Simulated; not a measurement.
Run report: TaHCl4O, molecular dynamics (part 1 of 4)

System: TaHCl4O.
Method: RKS PBE/def2-SVP.

It belongs to a series of runs on one base structure; here: dynamics from the start. Figures and captions count atoms from 1; the log counts them from 0 in places.

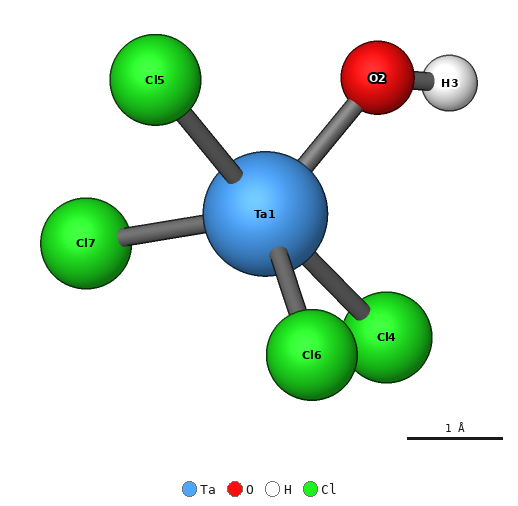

The input geometry (ball-and-stick view, seen at a tilt; atoms are numbered from 1 in the order of the input). Sticks mark near contacts. Bond lengths as drawn: Cl–Ta 2.31 to 2.37 Å, H–O 0.98 Å and O–Ta 1.90 Å.

## Input file
```yaml
crystal:
  periodic: [false, false, false]
  atoms:
    - { symbol: Ta, position_ang: [-0.03964, -0.057405, -0.021393] }
    - { symbol: O, position_ang: [1.852641, -0.159273, -0.00124] }
    - { symbol: H, position_ang: [2.392521, -0.199011, 0.81219] }
    - { symbol: Cl, position_ang: [0.043603, -0.097361, 2.346691] }
    - { symbol: Cl, position_ang: [0.043847, -0.026559, -2.360734] }
    - { symbol: Cl, position_ang: [-1.085032, 2.003173, 0.038793] }
    - { symbol: Cl, position_ang: [-1.300839, -1.994364, -0.024007] }
basis:
  gaussian: { orbitals: def2-SVP }
hamiltonian:
  xc: pbe
md:
  timestep: 0.5
  n_steps: 250
  ensemble: nvt_langevin
  temperature: 400.0
  initial_velocities: maxwell_boltzmann
  seed: 135597
  friction: 0.02
  temperature_schedule:
    - { n_steps: 62, end_temperature: 400.0 }
    - { n_steps: 188, end_temperature: 10.0 }
```

Run on 4 threads of Arm Neoverse V2, 24 GiB of memory available, shared host.

Launched with:
```bash
dft run input.yaml --threads 4 --pin off --max-ram 5120MiB --backend cpu --events-out ev --progress --plain --runs-dir out
```

## Log
```
Engine: dft, aarch64-unknown-linux-gnu
Functional definition: PBE
  parameter kappa = 0.804
  parameter beta = 0.06672455060314922
  exchange = pbe_x(kappa = kappa, mu = beta*pi^2/3)
  correlation = pbe_c(beta = beta)
1285 factors; their error is unknown
mean field evaluation 1: about -53668.1483 eV, gradient 6.0e1 eV
mean field evaluation 2: about -53496.9119 eV, gradient 2.5e2 eV
mean field evaluation 4: about -53674.1701 eV, gradient 1.9e1 eV
mean field evaluation 8: about -53675.0977 eV, gradient 3.1e-1 eV
mean field evaluation 16: about -53675.0249 eV, gradient 2.7e-3 eV
mean field -53675.02488111 eV, -1972.5207821422 hartree, gradient 4.7e-5 eV, S^2 0.000000; 0 other end points of the search recorded, 0 dependent functions left out
the calculation of the forces begins
reference -53675.02494358 eV, -1972.5207844379 hartree; 45, 45 occupied and 78, 78 virtual orbitals, 1285 factors
md step     0: t =     0.00 fs  T =   342.9 K (target 400.0 K)  F+E_penalty+E_count = -53675.02488111 eV  E_kin = 0.310224 eV  (29 SCF iters)
these checks for a lower state are left out or cut short: starts, cluster_reference, orbital_swaps, neighbouring_geometries, increment
1285 factors; their error is unknown
mean field -53675.02475432 eV, -1972.5207774829 hartree, gradient 1.4e-5 eV, S^2 0.000000; 0 other end points of the search recorded, 0 dependent functions left out
the calculation of the forces begins
reference -53675.02481680 eV, -1972.5207797788 hartree; 45, 45 occupied and 78, 78 virtual orbitals, 1285 factors
md step     1: t =     0.50 fs  T =   355.1 K (target 400.0 K)  F+E_penalty+E_count = -53675.02475432 eV  E_kin = 0.321318 eV  (31 SCF iters)
[... from here on the SCF iterations and repeated set-up lines of each step are left out, up to the last step ...]
md step     2: t =     1.00 fs  T =   371.5 K (target 400.0 K)  F+E_penalty+E_count = -53675.02411282 eV  E_kin = 0.336140 eV  (31 SCF iters)
md step     3: t =     1.50 fs  T =   389.1 K (target 400.0 K)  F+E_penalty+E_count = -53675.02244786 eV  E_kin = 0.352063 eV  (31 SCF iters)
md step     4: t =     2.00 fs  T =   393.8 K (target 400.0 K)  F+E_penalty+E_count = -53675.02005161 eV  E_kin = 0.356341 eV  (31 SCF iters)
md step     5: t =     2.50 fs  T =   435.6 K (target 400.0 K)  F+E_penalty+E_count = -53675.01735623 eV  E_kin = 0.394108 eV  (31 SCF iters)
md step     6: t =     3.00 fs  T =   432.9 K (target 400.0 K)  F+E_penalty+E_count = -53675.01575798 eV  E_kin = 0.391676 eV  (31 SCF iters)
md step     7: t =     3.50 fs  T =   435.7 K (target 400.0 K)  F+E_penalty+E_count = -53675.01556503 eV  E_kin = 0.394213 eV  (31 SCF iters)
md step     8: t =     4.00 fs  T =   435.4 K (target 400.0 K)  F+E_penalty+E_count = -53675.01576803 eV  E_kin = 0.393915 eV  (31 SCF iters)
md step     9: t =     4.50 fs  T =   470.1 K (target 400.0 K)  F+E_penalty+E_count = -53675.01473413 eV  E_kin = 0.425332 eV  (31 SCF iters)
md step    10: t =     5.00 fs  T =   474.0 K (target 400.0 K)  F+E_penalty+E_count = -53675.01108280 eV  E_kin = 0.428901 eV  (31 SCF iters)
md step    11: t =     5.50 fs  T =   462.4 K (target 400.0 K)  F+E_penalty+E_count = -53675.00440381 eV  E_kin = 0.418388 eV  (31 SCF iters)
md step    12: t =     6.00 fs  T =   444.7 K (target 400.0 K)  F+E_penalty+E_count = -53674.99447158 eV  E_kin = 0.402331 eV  (31 SCF iters)
md step    13: t =     6.50 fs  T =   416.2 K (target 400.0 K)  F+E_penalty+E_count = -53674.98454895 eV  E_kin = 0.376628 eV  (31 SCF iters)
md step    14: t =     7.00 fs  T =   397.5 K (target 400.0 K)  F+E_penalty+E_count = -53674.97842774 eV  E_kin = 0.359626 eV  (31 SCF iters)
md step    15: t =     7.50 fs  T =   418.2 K (target 400.0 K)  F+E_penalty+E_count = -53674.97498986 eV  E_kin = 0.378378 eV  (31 SCF iters)
md step    16: t =     8.00 fs  T =   381.8 K (target 400.0 K)  F+E_penalty+E_count = -53674.97667112 eV  E_kin = 0.345493 eV  (31 SCF iters)
md step    17: t =     8.50 fs  T =   368.3 K (target 400.0 K)  F+E_penalty+E_count = -53674.98128431 eV  E_kin = 0.333260 eV  (31 SCF iters)
md step    18: t =     9.00 fs  T =   364.3 K (target 400.0 K)  F+E_penalty+E_count = -53674.98324167 eV  E_kin = 0.329659 eV  (32 SCF iters)
md step    19: t =     9.50 fs  T =   370.4 K (target 400.0 K)  F+E_penalty+E_count = -53674.98091446 eV  E_kin = 0.335116 eV  (31 SCF iters)
md step    20: t =    10.00 fs  T =   378.3 K (target 400.0 K)  F+E_penalty+E_count = -53674.97542147 eV  E_kin = 0.342258 eV  (32 SCF iters)
md step    21: t =    10.50 fs  T =   383.7 K (target 400.0 K)  F+E_penalty+E_count = -53674.96833335 eV  E_kin = 0.347200 eV  (32 SCF iters)
md step    22: t =    11.00 fs  T =   349.7 K (target 400.0 K)  F+E_penalty+E_count = -53674.96079039 eV  E_kin = 0.316371 eV  (31 SCF iters)
md step    23: t =    11.50 fs  T =   363.2 K (target 400.0 K)  F+E_penalty+E_count = -53674.95329917 eV  E_kin = 0.328621 eV  (31 SCF iters)
md step    24: t =    12.00 fs  T =   371.7 K (target 400.0 K)  F+E_penalty+E_count = -53674.94718379 eV  E_kin = 0.336352 eV  (31 SCF iters)
md step    25: t =    12.50 fs  T =   369.4 K (target 400.0 K)  F+E_penalty+E_count = -53674.94474202 eV  E_kin = 0.334269 eV  (31 SCF iters)
md step    26: t =    13.00 fs  T =   376.5 K (target 400.0 K)  F+E_penalty+E_count = -53674.94459173 eV  E_kin = 0.340677 eV  (31 SCF iters)
md step    27: t =    13.50 fs  T =   401.1 K (target 400.0 K)  F+E_penalty+E_count = -53674.94586951 eV  E_kin = 0.362948 eV  (31 SCF iters)
md step    28: t =    14.00 fs  T =   388.2 K (target 400.0 K)  F+E_penalty+E_count = -53674.94571826 eV  E_kin = 0.351293 eV  (31 SCF iters)
md step    29: t =    14.50 fs  T =   417.6 K (target 400.0 K)  F+E_penalty+E_count = -53674.93996596 eV  E_kin = 0.377893 eV  (31 SCF iters)
md step    30: t =    15.00 fs  T =   399.0 K (target 400.0 K)  F+E_penalty+E_count = -53674.92856010 eV  E_kin = 0.361037 eV  (31 SCF iters)
md step    31: t =    15.50 fs  T =   408.5 K (target 400.0 K)  F+E_penalty+E_count = -53674.91485943 eV  E_kin = 0.369602 eV  (31 SCF iters)
md step    32: t =    16.00 fs  T =   383.6 K (target 400.0 K)  F+E_penalty+E_count = -53674.90096456 eV  E_kin = 0.347118 eV  (31 SCF iters)
md step    33: t =    16.50 fs  T =   400.8 K (target 400.0 K)  F+E_penalty+E_count = -53674.88785616 eV  E_kin = 0.362625 eV  (31 SCF iters)
md step    34: t =    17.00 fs  T =   436.7 K (target 400.0 K)  F+E_penalty+E_count = -53674.88051705 eV  E_kin = 0.395140 eV  (31 SCF iters)
md step    35: t =    17.50 fs  T =   463.9 K (target 400.0 K)  F+E_penalty+E_count = -53674.88135794 eV  E_kin = 0.419708 eV  (32 SCF iters)
md step    36: t =    18.00 fs  T =   498.8 K (target 400.0 K)  F+E_penalty+E_count = -53674.88856407 eV  E_kin = 0.451350 eV  (32 SCF iters)
md step    37: t =    18.50 fs  T =   486.1 K (target 400.0 K)  F+E_penalty+E_count = -53674.89564494 eV  E_kin = 0.439820 eV  (32 SCF iters)
md step    38: t =    19.00 fs  T =   542.3 K (target 400.0 K)  F+E_penalty+E_count = -53674.89763674 eV  E_kin = 0.490686 eV  (32 SCF iters)
md step    39: t =    19.50 fs  T =   516.1 K (target 400.0 K)  F+E_penalty+E_count = -53674.89050066 eV  E_kin = 0.466943 eV  (32 SCF iters)
md step    40: t =    20.00 fs  T =   491.8 K (target 400.0 K)  F+E_penalty+E_count = -53674.87600332 eV  E_kin = 0.445019 eV  (32 SCF iters)
md step    41: t =    20.50 fs  T =   457.1 K (target 400.0 K)  F+E_penalty+E_count = -53674.85889279 eV  E_kin = 0.413591 eV  (32 SCF iters)
md step    42: t =    21.00 fs  T =   419.9 K (target 400.0 K)  F+E_penalty+E_count = -53674.84308669 eV  E_kin = 0.379953 eV  (32 SCF iters)
md step    43: t =    21.50 fs  T =   413.0 K (target 400.0 K)  F+E_penalty+E_count = -53674.83745505 eV  E_kin = 0.373677 eV  (32 SCF iters)
md step    44: t =    22.00 fs  T =   416.8 K (target 400.0 K)  F+E_penalty+E_count = -53674.84211353 eV  E_kin = 0.377128 eV  (31 SCF iters)
md step    45: t =    22.50 fs  T =   438.9 K (target 400.0 K)  F+E_penalty+E_count = -53674.85054899 eV  E_kin = 0.397122 eV  (31 SCF iters)
md step    46: t =    23.00 fs  T =   481.6 K (target 400.0 K)  F+E_penalty+E_count = -53674.85723609 eV  E_kin = 0.435791 eV  (31 SCF iters)
md step    47: t =    23.50 fs  T =   479.8 K (target 400.0 K)  F+E_penalty+E_count = -53674.85557473 eV  E_kin = 0.434137 eV  (31 SCF iters)
md step    48: t =    24.00 fs  T =   456.3 K (target 400.0 K)  F+E_penalty+E_count = -53674.84666320 eV  E_kin = 0.412889 eV  (31 SCF iters)
md step    49: t =    24.50 fs  T =   396.8 K (target 400.0 K)  F+E_penalty+E_count = -53674.83386420 eV  E_kin = 0.359066 eV  (31 SCF iters)
md step    50: t =    25.00 fs  T =   350.7 K (target 400.0 K)  F+E_penalty+E_count = -53674.82054338 eV  E_kin = 0.317291 eV  (31 SCF iters)
md step    51: t =    25.50 fs  T =   430.0 K (target 400.0 K)  F+E_penalty+E_count = -53674.81056668 eV  E_kin = 0.389100 eV  (31 SCF iters)
md step    52: t =    26.00 fs  T =   399.7 K (target 400.0 K)  F+E_penalty+E_count = -53674.80452772 eV  E_kin = 0.361677 eV  (31 SCF iters)
md step    53: t =    26.50 fs  T =   397.5 K (target 400.0 K)  F+E_penalty+E_count = -53674.80437822 eV  E_kin = 0.359650 eV  (32 SCF iters)
md step    54: t =    27.00 fs  T =   401.5 K (target 400.0 K)  F+E_penalty+E_count = -53674.81137088 eV  E_kin = 0.363244 eV  (32 SCF iters)
md step    55: t =    27.50 fs  T =   410.6 K (target 400.0 K)  F+E_penalty+E_count = -53674.81953939 eV  E_kin = 0.371495 eV  (32 SCF iters)
md step    56: t =    28.00 fs  T =   427.9 K (target 400.0 K)  F+E_penalty+E_count = -53674.82177267 eV  E_kin = 0.387154 eV  (32 SCF iters)
md step    57: t =    28.50 fs  T =   377.6 K (target 400.0 K)  F+E_penalty+E_count = -53674.81490711 eV  E_kin = 0.341632 eV  (32 SCF iters)
md step    58: t =    29.00 fs  T =   376.4 K (target 400.0 K)  F+E_penalty+E_count = -53674.80251966 eV  E_kin = 0.340536 eV  (32 SCF iters)
md step    59: t =    29.50 fs  T =   354.5 K (target 400.0 K)  F+E_penalty+E_count = -53674.79090369 eV  E_kin = 0.320795 eV  (32 SCF iters)
md step    60: t =    30.00 fs  T =   353.5 K (target 400.0 K)  F+E_penalty+E_count = -53674.78365335 eV  E_kin = 0.319857 eV  (32 SCF iters)
md step    61: t =    30.50 fs  T =   322.3 K (target 400.0 K)  F+E_penalty+E_count = -53674.78241166 eV  E_kin = 0.291632 eV  (32 SCF iters)
md step    62: t =    31.00 fs  T =   324.7 K (target 400.0 K)  F+E_penalty+E_count = -53674.78826839 eV  E_kin = 0.293759 eV  (32 SCF iters)
md step    63: t =    31.50 fs  T =   324.1 K (target 399.0 K)  F+E_penalty+E_count = -53674.79691632 eV  E_kin = 0.293267 eV  (31 SCF iters)
md step    64: t =    32.00 fs  T =   338.2 K (target 396.9 K)  F+E_penalty+E_count = -53674.80110117 eV  E_kin = 0.306019 eV  (31 SCF iters)
md step    65: t =    32.50 fs  T =   323.5 K (target 394.8 K)  F+E_penalty+E_count = -53674.79927413 eV  E_kin = 0.292745 eV  (31 SCF iters)
md step    66: t =    33.00 fs  T =   290.4 K (target 392.7 K)  F+E_penalty+E_count = -53674.79347089 eV  E_kin = 0.262746 eV  (31 SCF iters)
md step    67: t =    33.50 fs  T =   314.4 K (target 390.7 K)  F+E_penalty+E_count = -53674.78595806 eV  E_kin = 0.284451 eV  (31 SCF iters)
md step    68: t =    34.00 fs  T =   267.2 K (target 388.6 K)  F+E_penalty+E_count = -53674.77751302 eV  E_kin = 0.241750 eV  (32 SCF iters)
md step    69: t =    34.50 fs  T =   282.9 K (target 386.5 K)  F+E_penalty+E_count = -53674.77248054 eV  E_kin = 0.255984 eV  (32 SCF iters)
md step    70: t =    35.00 fs  T =   287.9 K (target 384.4 K)  F+E_penalty+E_count = -53674.77303964 eV  E_kin = 0.260533 eV  (32 SCF iters)
md step    71: t =    35.50 fs  T =   296.9 K (target 382.4 K)  F+E_penalty+E_count = -53674.77730617 eV  E_kin = 0.268599 eV  (32 SCF iters)
md step    72: t =    36.00 fs  T =   349.5 K (target 380.3 K)  F+E_penalty+E_count = -53674.78356619 eV  E_kin = 0.316247 eV  (32 SCF iters)
md step    73: t =    36.50 fs  T =   380.6 K (target 378.2 K)  F+E_penalty+E_count = -53674.78863524 eV  E_kin = 0.344370 eV  (32 SCF iters)
md step    74: t =    37.00 fs  T =   386.7 K (target 376.1 K)  F+E_penalty+E_count = -53674.79057053 eV  E_kin = 0.349928 eV  (32 SCF iters)
md step    75: t =    37.50 fs  T =   372.1 K (target 374.1 K)  F+E_penalty+E_count = -53674.78758371 eV  E_kin = 0.336694 eV  (32 SCF iters)
md step    76: t =    38.00 fs  T =   363.6 K (target 372.0 K)  F+E_penalty+E_count = -53674.77900572 eV  E_kin = 0.329001 eV  (32 SCF iters)
md step    77: t =    38.50 fs  T =   373.1 K (target 369.9 K)  F+E_penalty+E_count = -53674.76858485 eV  E_kin = 0.337606 eV  (32 SCF iters)
md step    78: t =    39.00 fs  T =   380.1 K (target 367.8 K)  F+E_penalty+E_count = -53674.76242176 eV  E_kin = 0.343956 eV  (31 SCF iters)
md step    79: t =    39.50 fs  T =   399.4 K (target 365.8 K)  F+E_penalty+E_count = -53674.76346246 eV  E_kin = 0.361423 eV  (31 SCF iters)
md step    80: t =    40.00 fs  T =   402.8 K (target 363.7 K)  F+E_penalty+E_count = -53674.77210487 eV  E_kin = 0.364444 eV  (31 SCF iters)
md step    81: t =    40.50 fs  T =   393.1 K (target 361.6 K)  F+E_penalty+E_count = -53674.78507432 eV  E_kin = 0.355643 eV  (32 SCF iters)
md step    82: t =    41.00 fs  T =   410.0 K (target 359.5 K)  F+E_penalty+E_count = -53674.79543673 eV  E_kin = 0.370979 eV  (31 SCF iters)
md step    83: t =    41.50 fs  T =   390.7 K (target 357.5 K)  F+E_penalty+E_count = -53674.79731326 eV  E_kin = 0.353534 eV  (31 SCF iters)
md step    84: t =    42.00 fs  T =   367.4 K (target 355.4 K)  F+E_penalty+E_count = -53674.78896808 eV  E_kin = 0.332434 eV  (31 SCF iters)
md step    85: t =    42.50 fs  T =   390.9 K (target 353.3 K)  F+E_penalty+E_count = -53674.77330674 eV  E_kin = 0.353703 eV  (31 SCF iters)
md step    86: t =    43.00 fs  T =   356.2 K (target 351.2 K)  F+E_penalty+E_count = -53674.75526299 eV  E_kin = 0.322329 eV  (31 SCF iters)
md step    87: t =    43.50 fs  T =   358.1 K (target 349.2 K)  F+E_penalty+E_count = -53674.73972647 eV  E_kin = 0.323996 eV  (31 SCF iters)
md step    88: t =    44.00 fs  T =   345.4 K (target 347.1 K)  F+E_penalty+E_count = -53674.73331393 eV  E_kin = 0.312524 eV  (31 SCF iters)
md step    89: t =    44.50 fs  T =   327.1 K (target 345.0 K)  F+E_penalty+E_count = -53674.73512862 eV  E_kin = 0.295961 eV  (31 SCF iters)
md step    90: t =    45.00 fs  T =   357.4 K (target 343.0 K)  F+E_penalty+E_count = -53674.74251184 eV  E_kin = 0.323371 eV  (31 SCF iters)
md step    91: t =    45.50 fs  T =   380.7 K (target 340.9 K)  F+E_penalty+E_count = -53674.75676301 eV  E_kin = 0.344497 eV  (31 SCF iters)
md step    92: t =    46.00 fs  T =   407.6 K (target 338.8 K)  F+E_penalty+E_count = -53674.77190453 eV  E_kin = 0.368793 eV  (31 SCF iters)
md step    93: t =    46.50 fs  T =   419.0 K (target 336.7 K)  F+E_penalty+E_count = -53674.77855933 eV  E_kin = 0.379109 eV  (31 SCF iters)
md step    94: t =    47.00 fs  T =   389.0 K (target 334.7 K)  F+E_penalty+E_count = -53674.77254364 eV  E_kin = 0.351958 eV  (31 SCF iters)
md step    95: t =    47.50 fs  T =   349.7 K (target 332.6 K)  F+E_penalty+E_count = -53674.75462708 eV  E_kin = 0.316407 eV  (31 SCF iters)
md step    96: t =    48.00 fs  T =   345.7 K (target 330.5 K)  F+E_penalty+E_count = -53674.73096922 eV  E_kin = 0.312822 eV  (32 SCF iters)
md step    97: t =    48.50 fs  T =   364.6 K (target 328.4 K)  F+E_penalty+E_count = -53674.71416696 eV  E_kin = 0.329937 eV  (32 SCF iters)
md step    98: t =    49.00 fs  T =   382.0 K (target 326.4 K)  F+E_penalty+E_count = -53674.71128129 eV  E_kin = 0.345659 eV  (31 SCF iters)
md step    99: t =    49.50 fs  T =   416.9 K (target 324.3 K)  F+E_penalty+E_count = -53674.72152313 eV  E_kin = 0.377236 eV  (32 SCF iters)
md step   100: t =    50.00 fs  T =   384.3 K (target 322.2 K)  F+E_penalty+E_count = -53674.73834825 eV  E_kin = 0.347743 eV  (32 SCF iters)
md step   101: t =    50.50 fs  T =   416.0 K (target 320.1 K)  F+E_penalty+E_count = -53674.75043430 eV  E_kin = 0.376381 eV  (33 SCF iters)
md step   102: t =    51.00 fs  T =   415.2 K (target 318.1 K)  F+E_penalty+E_count = -53674.75071065 eV  E_kin = 0.375692 eV  (32 SCF iters)
md step   103: t =    51.50 fs  T =   374.9 K (target 316.0 K)  F+E_penalty+E_count = -53674.73922325 eV  E_kin = 0.339177 eV  (31 SCF iters)
md step   104: t =    52.00 fs  T =   346.1 K (target 313.9 K)  F+E_penalty+E_count = -53674.71924030 eV  E_kin = 0.313118 eV  (32 SCF iters)
md step   105: t =    52.50 fs  T =   357.6 K (target 311.8 K)  F+E_penalty+E_count = -53674.69848444 eV  E_kin = 0.323537 eV  (32 SCF iters)
md step   106: t =    53.00 fs  T =   334.2 K (target 309.8 K)  F+E_penalty+E_count = -53674.68836666 eV  E_kin = 0.302372 eV  (32 SCF iters)
md step   107: t =    53.50 fs  T =   348.9 K (target 307.7 K)  F+E_penalty+E_count = -53674.69218165 eV  E_kin = 0.315714 eV  (32 SCF iters)
md step   108: t =    54.00 fs  T =   381.9 K (target 305.6 K)  F+E_penalty+E_count = -53674.70667749 eV  E_kin = 0.345560 eV  (31 SCF iters)
md step   109: t =    54.50 fs  T =   400.0 K (target 303.5 K)  F+E_penalty+E_count = -53674.72762853 eV  E_kin = 0.361912 eV  (31 SCF iters)
md step   110: t =    55.00 fs  T =   380.0 K (target 301.5 K)  F+E_penalty+E_count = -53674.74605918 eV  E_kin = 0.343797 eV  (31 SCF iters)
md step   111: t =    55.50 fs  T =   389.0 K (target 299.4 K)  F+E_penalty+E_count = -53674.75377641 eV  E_kin = 0.351956 eV  (31 SCF iters)
md step   112: t =    56.00 fs  T =   368.6 K (target 297.3 K)  F+E_penalty+E_count = -53674.74806214 eV  E_kin = 0.333526 eV  (31 SCF iters)
md step   113: t =    56.50 fs  T =   355.6 K (target 295.2 K)  F+E_penalty+E_count = -53674.73022596 eV  E_kin = 0.321789 eV  (31 SCF iters)
md step   114: t =    57.00 fs  T =   322.2 K (target 293.2 K)  F+E_penalty+E_count = -53674.71166521 eV  E_kin = 0.291494 eV  (31 SCF iters)
md step   115: t =    57.50 fs  T =   314.7 K (target 291.1 K)  F+E_penalty+E_count = -53674.70521268 eV  E_kin = 0.284749 eV  (31 SCF iters)
md step   116: t =    58.00 fs  T =   304.2 K (target 289.0 K)  F+E_penalty+E_count = -53674.71618254 eV  E_kin = 0.275257 eV  (31 SCF iters)
md step   117: t =    58.50 fs  T =   300.4 K (target 286.9 K)  F+E_penalty+E_count = -53674.74286729 eV  E_kin = 0.271797 eV  (31 SCF iters)
md step   118: t =    59.00 fs  T =   332.5 K (target 284.9 K)  F+E_penalty+E_count = -53674.76902875 eV  E_kin = 0.300883 eV  (31 SCF iters)
md step   119: t =    59.50 fs  T =   351.6 K (target 282.8 K)  F+E_penalty+E_count = -53674.78302227 eV  E_kin = 0.318166 eV  (31 SCF iters)
md step   120: t =    60.00 fs  T =   329.1 K (target 280.7 K)  F+E_penalty+E_count = -53674.78146151 eV  E_kin = 0.297769 eV  (31 SCF iters)
md step   121: t =    60.50 fs  T =   314.3 K (target 278.6 K)  F+E_penalty+E_count = -53674.76782163 eV  E_kin = 0.284428 eV  (31 SCF iters)
md step   122: t =    61.00 fs  T =   290.6 K (target 276.6 K)  F+E_penalty+E_count = -53674.75026788 eV  E_kin = 0.262975 eV  (32 SCF iters)
```

The PBE/def2-SVP dynamics run behind this (7 atoms in its input) took 6.7 min of wall time on 4 threads of Arm Neoverse V2. The machine was shared, and the program was a development build.
